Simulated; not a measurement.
# Band structure of 1T-PbI₂ bilayer

1T-PbI₂ bilayer, a = 4.552 Å in the plane. The plot shows bands computed with PBE and spin–orbit coupling (a plane-wave cutoff of 420 eV and 12 × 12 × 1 k-points). Zero is the top of the valence band.

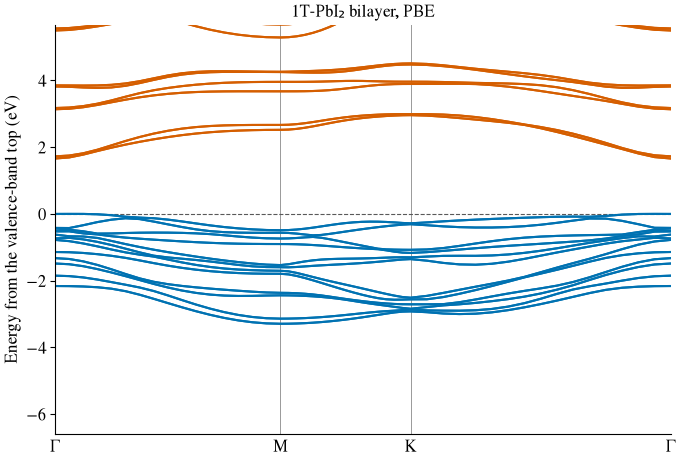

On the lines shown, the highest filled state is between Γ and K (about 6 % of the way from Γ), the lowest empty one at Γ. The gap is 1.66 eV, only 1 meV less than the smallest vertical one. The uppermost set of filled bands, 12 in number, spans 3.3 eV on these lines. PBE as a rule gives too small a gap, so the measured one is probably larger.

| point | highest filled (eV) | lowest empty (eV) | difference (eV) |
| --- | --- | --- | --- |
| Γ | 0.00 | 1.66 | 1.66 |
| M | −0.49 | 2.52 | 3.01 |
| K | −0.28 | 2.96 | 3.24 |

Cost of the run (SCF and bands, PBE, spin-orbit, PbI2, 6 atoms, k-mesh 12×12×1, cutoff 420 eV): 4.9 min of wall time on 4 threads of Arm Neoverse V2, shared host.
